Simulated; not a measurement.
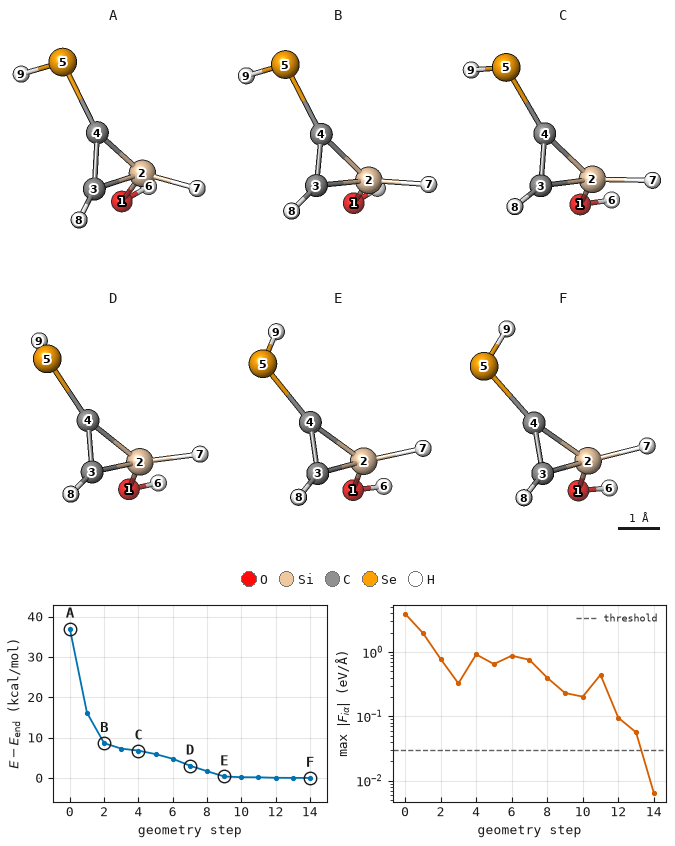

Frames of a relaxation of C$_{2}$H$_{4}$OSeSi (coarse preliminary run), marked on the history of the run. A ball-and-stick model, seen from a free direction.

The start comes from a force field.

Level of theory: RKS PBE-D4/def2-SVP.

The input:
```yaml
crystal:
  periodic: [false, false, false]
  atoms:
    - {symbol: O, position_ang: [-0.600800, 0.593800, -1.757200]}
    - {symbol: Si, position_ang: [0.599100, 0.423900, -0.616400]}
    - {symbol: C, position_ang: [0.522400, -1.195400, -0.041600]}
    - {symbol: C, position_ang: [0.148600, -0.185200, 0.904300]}
    - {symbol: Se, position_ang: [-0.668200, 0.178100, 2.615500]}
    - {symbol: H, position_ang: [-0.627400, 1.621000, -1.984700]}
    - {symbol: H, position_ang: [2.020200, 0.700000, -1.004900]}
    - {symbol: H, position_ang: [0.780500, -2.227400, -0.242200]}
    - {symbol: H, position_ang: [-2.086000, 0.044900, 2.110000]}
basis:
  gaussian: {orbitals: def2-SVP}
hamiltonian: {xc: pbe, dispersion: d4}
relax: {f_tol: 0.03, max_steps: 200}
```

Launched with:
```bash
dft run in.yaml --threads 4 --pin off --events-out ev --progress --plain --max-ram 10444MiB
```

> What happens along the run?

The largest move after the best rigid fit is that of H9, 1.14 Å. By element the largest moves are H 1.14 Å, Se 0.89 Å, C 0.37 Å, O 0.26 Å, Si 0.17 Å. Among the contacts that change: Si2–C4 1.699 → 1.824 Å, Si2–C3 1.720 → 1.803 Å, O1–H6 1.052 → 0.973 Å, C3–C4 1.434 → 1.369 Å. Among the angles between lasting bonds that change: C3–Si2–H7 107.6° → 124.6°, O1–Si2–C3 107.0° → 121.2°, C4–C3–H8 148.9° → 135.5°. Among other motions, torsion angles change about C4–Se5 by about 95°. After 14 geometry steps the energy has fallen by 37.0 kcal/mol. Largest force component: 4 eV/Å at the start, 0.0065 eV/Å at the end. Cost: 21 s on 4 threads of Arm Neoverse V1, on a shared host. From step 0 to 2: H8 moves most (0.39 Å), energy −28.4 kcal/mol. From step 2 to 4: H6 moves most (0.36 Å), energy −1.86 kcal/mol. From step 4 to 7: H9 moves most (0.56 Å), energy −3.72 kcal/mol. From step 7 to 9: H9 moves most (0.37 Å), energy −2.68 kcal/mol. From step 9 to 14: H9 moves most (0.17 Å), energy −0.37 kcal/mol.

| step | E − E(0), kcal/mol | largest force component, eV/Å |
| --- | --- | --- |
| 0 | 0.00 | 3.9635 |
| 1 | -20.85 | 1.9894 |
| 2 | -28.37 | 0.7830 |
| 3 | -29.73 | 0.3261 |
| 4 | -30.23 | 0.9215 |
| 5 | -31.10 | 0.6517 |
| 6 | -32.24 | 0.8804 |
| 7 | -33.95 | 0.7598 |
| 8 | -35.32 | 0.3998 |
| 9 | -36.63 | 0.2313 |
| 10 | -36.81 | 0.2027 |
| 11 | -36.84 | 0.4440 |
| 12 | -36.96 | 0.0953 |
| 13 | -36.98 | 0.0565 |
| 14 | -37.00 | 0.0065 |
